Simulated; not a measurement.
# V: one candidate structure

Where does V go from the start given, samarium (9R) type (R-3m, No. 166)?

Method: DFT PBE, scalar-relativistic, plane waves, PAW.

### 1 The starting structure

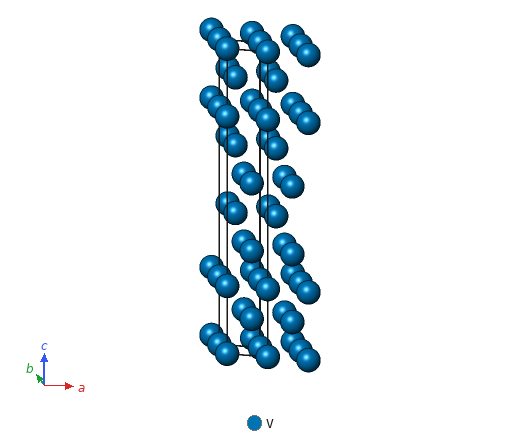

Start, viewed slightly off an axis; vanadium blue. 2×2×1 cells are drawn. Atoms on the faces are drawn again on the opposite ones. The cell drawn here is the conventional one.

Coordinates:

```
V
1.0
     1.42409    0.82220    6.88256
    -1.42409    0.82220    6.88256
     0.00000   -1.64440    6.88256
V
3
Direct
  0.00000 0.00000 0.00000
  0.22222 0.22222 0.22222
  0.77778 0.77778 0.77778
```

### 2 Quick check of gap, pressure and forces

File input.yaml:

```yaml
crystal:
  lattice:
    - [1.4240939137, 0.8222010044, 6.8825565267]
    - [-1.4240939137, 0.8222010044, 6.8825565267]
    - [0.0, -1.6444020089, 6.8825565267]
  atoms:
    - { symbol: V, position: [0.0, 0.0, 0.0], spin: 2.0 }
    - { symbol: V, position: [0.22222, 0.22222, 0.22222], spin: 2.0 }
    - { symbol: V, position: [0.77778, 0.77778, 0.77778], spin: 2.0 }
basis:
  ecutwfc: 420
kpoints:
  mp_grid: { grid: [9, 9, 9] }
hamiltonian:
  xc: pbe
scf:
  occupations: { method: gaussian, width: 0.1 }
  lower_state_search: "off"
output:
  forces: true
  stress: true
  eigenvalues: true
  populations: true
magnetization:
  spin_polarized: true
```

Output, shortened:

```text
[...]
SCF converged after 32 iterations
Magnetization: 0.0001 μB (19.5001 up, 19.4999 down)
Absolute magnetization: 0.0001 μB (∫|ρ↑−ρ↓|, with the PAW one-centre terms)
Spin contamination: 0.0000 ħ² per cell (⟨S²⟩ above its minimum at these occupations)
Per-site moments (μB) at R_I (Å): [(5.855033922327719e-6, 1.1643579307921677), (4.43195268004941e-5, 1.1643117805505696), (4.431952680047447e-5, 1.1643117805505696)]
Free energy (F): -8735.966946 eV
[...]
E sigma→0 (E₀):  -8735.947666 eV
Entropy (-TS):   -0.038561 eV (-12.854 meV/atom)
Fermi energy:    13.649632 eV
[...]
--- Forces (eV/Å), atoms counted from 1 ---
  atom   1  V     -0.00000000    -0.00000000     0.00000000
  atom   2  V      0.00000000     0.00000000    -0.02794248
  atom   3  V     -0.00000000    -0.00000000     0.02794248
[...]
--- Stress (GPa, compression-positive) ---
      -20.776002      -0.000000      -0.000000
       -0.000000     -20.776002      -0.000000
       -0.000000      -0.000000     -16.622972
  P = ⅓ Tr σ = -19.3917 GPa (-193.917 kbar)
--- Band table (eV; the first three rows and the last of 170) ---
[...]
--- Löwdin populations: 3 sites ---
  site symbol       q [e]    m [muB]
     0      V     12.8255     0.0000
     1      V     12.8337     0.0001
     2      V     12.8337     0.0001
  spilling = 0.013000 (of n_electrons = 39.000000)
```

Run time: 17 s. Hardware: 1 thread of an x86-64 CPU, shared host; peak memory 0.48 GiB.

Per atom:

```
atom  Löwdin electrons
  V1             12.83
  V2             12.83
  V3             12.83
```

The Löwdin counts miss 0.51 of the 39 electrons, which the atomic orbitals do not span, so they are no charges.

The probe gives pressure -19.4 GPa, largest force 0.03 eV/Å, gap on this mesh none (metal). Stress or forces are large, so a loose relaxation on a coarse mesh comes first.

(Part 1 of 3 ends here.)
